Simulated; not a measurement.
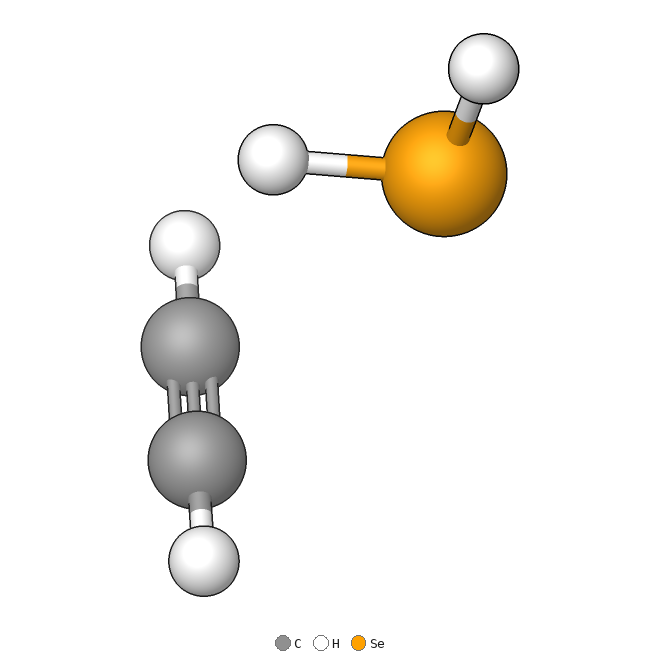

Geometry: a pair of rigid molecules at a changed separation. Level of theory: RKS B3LYP-D4/def2-TZVPPD.

Computed properties:

The species is C2H4Se (`C#C.[SeH2]`).
- dispersion correction: −13.8 kJ/mol

Cost: the B3LYP-D4/def2-TZVPPD run behind this (7 atoms in its input) took 1.8 s (wall time) on 4 threads of Arm Neoverse V2. The host was shared, so the time is rough. The program was a development build.
